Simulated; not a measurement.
Run report: WCl$_{4}$O, energy and gradient calculation

WCl$_{4}$O, computed with wB97X-V/ANO-R1, RKS, sfX2C.

The run did not end well.

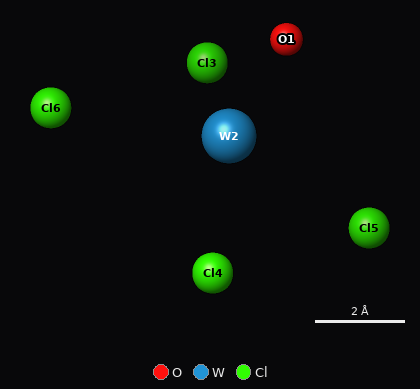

Figure 1. The structure as given in the input (ball-and-stick view, seen at a tilt; atoms are numbered from 1 in the order of the input). Sticks are drawn by distance; a stretched bond gets none, so the picture shows separate pieces.

**Input file**
```yaml
crystal:
  periodic: [false, false, false]
  atoms:
    - symbol: O
      position_ang: [-0.018090, -3.144870, 0.335718]
    - symbol: W
      position_ang: [-0.000918, -0.160326, 0.017118]
    - symbol: Cl
      position_ang: [3.447504, 1.022256, 1.930122]
    - symbol: Cl
      position_ang: [-3.438018, 0.630900, -2.106594]
    - symbol: Cl
      position_ang: [2.032524, 0.449010, -3.510450]
    - symbol: Cl
      position_ang: [-2.023020, 1.203048, 3.334086]
basis:
  gaussian:
    orbitals: ANO-R1.json
    fitting:
      mean_field: x2c-jfit
hamiltonian:
  xc: {name: wB97X-V, parameters: {omega: 0.4/bohr}}
accuracy: high
output:
  forces: true
```

Run on 1 thread of Arm Neoverse V2, 112 GiB of memory available, shared host.

Run as:
```bash
dft run in.yaml --threads 1 --pin off --max-ram 3480MiB --events-out events.jsonl --progress --plain --runs-dir runs
```

**What the program printed**
```
Functional definition: wB97X-V
  name "wB97X-V"
  parameter omega = 0.3/bohr
  parameter cx = 0.167
  parameter cx1 = 0.603
  parameter cx2 = 1.194
  parameter css0 = 0.556
  parameter css1 = -0.257
  parameter cos0 = 1.219
  parameter cos1 = -1.850
  parameter b = 6.0
  parameter c = 0.01
  exchange = spin_sum(e_x_unif_sr(omega)*poly(b97_u_x, 1 - cx, cx1, cx2)) + cx*exact_x_sr(omega) + exact_x_lr(omega)
  correlation = spin_sum(e_c_pw_same_spin*poly(b97_u_same, css0, css1))
      + integral(e_c_pw_opposite_spin*poly(b97_u_opposite, cos0, cos1)) + vv10(b, c)
  with omega = 0.4/bohr from the input
521 factors; integrals over basis functions are off by at most 5.8e1 eV
521 factors; integrals over basis functions are off by at most 3.1e-4 eV
mean field evaluation 1: about -491072.7779 eV, gradient 1.2e2 eV
mean field evaluation 2: about -489970.6358 eV, gradient 5.0e2 eV
mean field evaluation 4: about -490718.9046 eV, gradient 3.0e2 eV
mean field evaluation 8: about -491165.0483 eV, gradient 1.1e1 eV
```

**Outcome**

```json
{"quantity": "outcome", "value": "stopped at the time limit"}
{"quantity": "wall time", "value": "80 s"}
{"quantity": "peak memory", "value": "0.63 GiB"}
```

Some settings of this run were drawn to be unusual or wrong (scale set to 1.8 (from 1)). The run was cut off by its time limit, so the output is incomplete.
